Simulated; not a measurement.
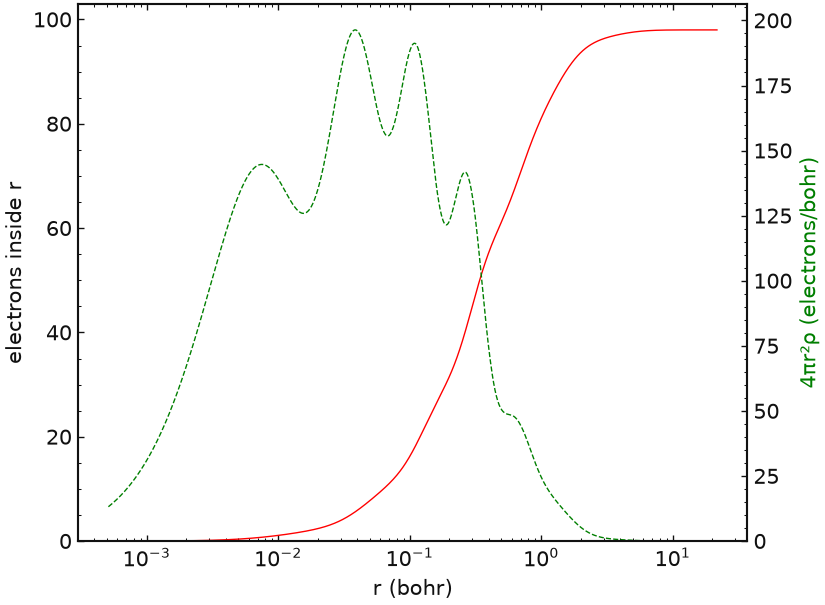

Atomic californium (Cf) in the configuration [Rn] 5f10 6d1 7s1 (high spin). Computed with the in-house radial solver: scalar-relativistic Kohn-Sham, LDA (Slater exchange, Perdew-Wang correlation), spin-polarised, spherical densities, finite nucleus.

The plot shows the number of electrons inside radius r (solid) and the radial density 4πr²ρ (dashed).

> Read the plot.

The count levels off at 98 electrons. Half of them lie within 0.332 bohr, 90 % within 1.39 bohr and 99 % within 3.76 bohr. The radial density has minima at 0.0156, 0.0680 and 0.189 bohr, where the count stands at 1.8, 10.7 and 30.2; these part the shells that the density resolves.

The run behind this took 0.4 s of wall time on one thread (processor not recorded).
